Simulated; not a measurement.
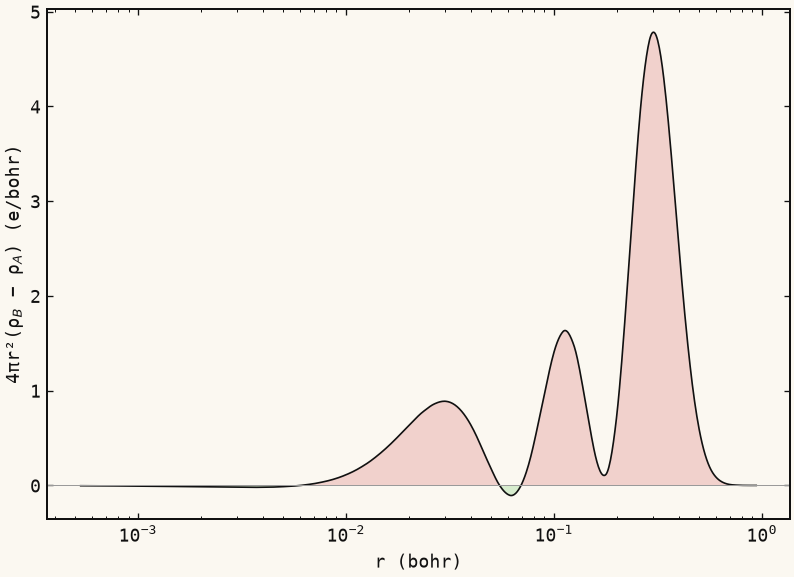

Two charge states of americium were computed: Am⁵⁹⁺ in [Kr]; Am⁶⁰⁺ in [Ar] 3d10 4s2 4p5 (4p1/2: 2, 4p3/2: 3). All numbers are computed, not measured: Dirac Kohn-Sham, LDA (Slater exchange, Perdew-Wang correlation), spin-unpolarised, spherical densities, finite nucleus (the in-house radial solver).

The plot shows the radial density of run B less that of run A; on the logarithmic r axis, areas aren't charges.

Assign A and B and describe the change of the density.

A is Am⁶⁰⁺ in [Ar] 3d10 4s2 4p5 (4p1/2: 2, 4p3/2: 3); B is Am⁵⁹⁺ in [Kr]. B holds 1.0 electrons more than A where the difference is positive (most at r = 0.30 bohr) and hardly less anywhere, a net change of +1. The energy of B less that of A is −3963 eV.

Timing: of two timed runs behind this, the shorter took 0.09 s of wall time and the longer 0.1 s, on one thread (processor not recorded).
